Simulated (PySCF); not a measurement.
# C₂H₃F₃GaN (Ga(NCMe)F3): what the fields show

The calculation's input:

```
{"job": {"kind": "uv", "xc": "PBE0", "basis": "def2-SVPD", "ip": true, "nstates": 15}, "charge": 0, "multiplicity": 1}
Ga    -0.011306    -0.014148    -2.403641
N      0.035477    -0.003800    -0.347219
C      0.035284    -0.003894     0.802440
C      0.031905    -0.002013     2.246235
H     -1.004270    -0.055623     2.609930
H      0.500055     0.921764     2.614866
H      0.594121    -0.870414     2.618029
F      1.701795    -0.019421    -2.758909
F     -0.877170     1.478095    -2.697740
F     -0.881231    -1.507297    -2.679581
```

Launched as:

```sh
OMP_NUM_THREADS=1 python probes_run.py task.json out
```

Geometry: PBE0-D3(BJ)/def2-SVP.

These are results of PBE0/def2-SVPD, SCF density, gas phase (PySCF 2.14.0), not measurements.

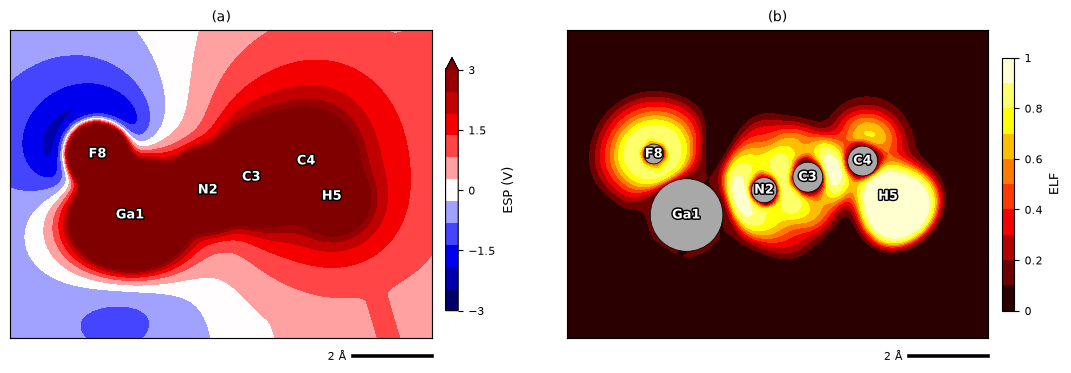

Figure 1. (a) molecular electrostatic potential; (b) electron localisation function on the plane of atoms N2, Ga1 and F8. Grey discs cover the atomic cores in the ELF map.

Q: Describe what can be read from this map.

A: Atoms in the plane: Ga, N, C, H and F.
C–N (1.15 Å): the ELF peaks at about 0.85 between the atoms; a multiple bond.
C–C (1.44 Å): the ELF peaks at about 0.95 between the atoms: localised, covalent bonding.
Ga–F (1.75 Å): the ELF peaks at about 0.80 in the valence shell of F, 0.5 Å from its nucleus, and is about 0.15 at the midpoint.
Ga–N (2.06 Å): the ELF peaks at about 0.95 in the valence shell of N, 0.6 Å from its nucleus, and is about 0.25 at the midpoint.
C–H (1.10 Å): the ELF climbs to about 1 towards the hydrogen, as it does in any bond to H; an ordinary covalent bond to hydrogen.
The ELF also peaks beside F8, away from the bonds: lone-pair regions.
In this plane, outside the dense part of the molecule, the potential is most negative (−2.0 V) near F8.

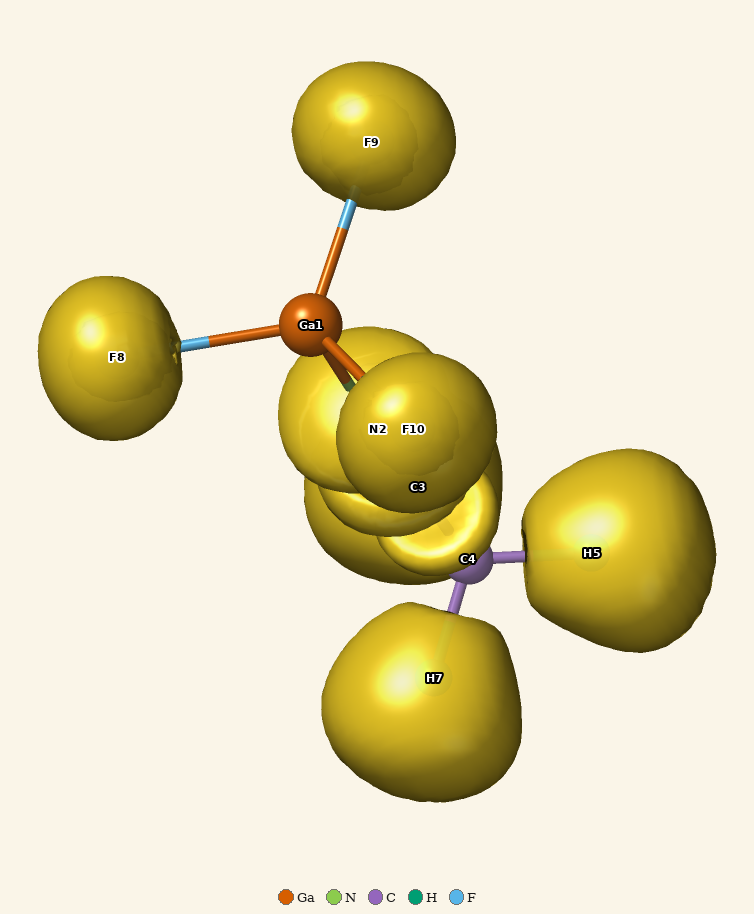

Figure 2. Isosurface of the ELF at 0.8 (yellow), seen at an oblique angle. Core shells and regions of very low density are left out.

Q: Identify the bonds, lone pairs and shells in this picture.

A: The ELF exceeds this value in one region between bonded C–C atoms (shared pairs), one region between bonded C–N atoms (shared pairs), three regions around hydrogen nuclei, one lobe of the valence shell of N pointing towards Ga and three regions wrapped around F (the valence shell of each).

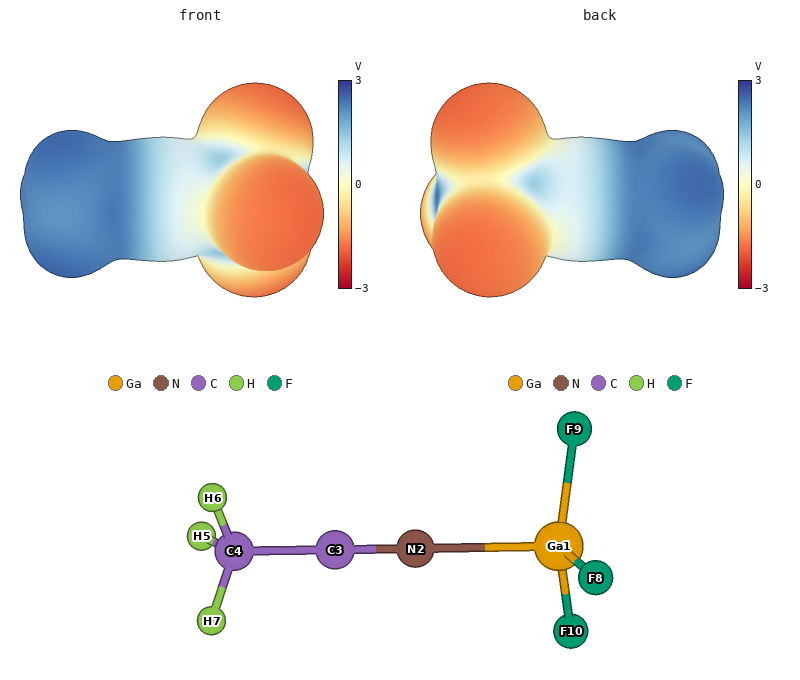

Figure 3. The electrostatic potential painted on the density surface at 0.002 e/bohr³, seen from the front and from behind; the colour scale runs from red (negative) to blue (positive). The bare structure is drawn below in the same view.

Q: Describe the electrostatic potential map.

A: The most negative region (about −1.8 V, or −42 kcal/mol for a unit charge) lies over F8, F9 and F10, the most positive (about +2.5 V, or +58 kcal/mol for a unit charge) over H5, H6 and H7.

Q: What dipole moment does the calculation give?

A: Its dipole moment is 9.99 D.

Timing: the TDDFT PBE0/def2-SVPD run behind this (10 atoms in its input) took 4.5 min of wall time on one thread of Arm Neoverse V1, with a peak memory of 0.95 GiB. The host was shared with other jobs.
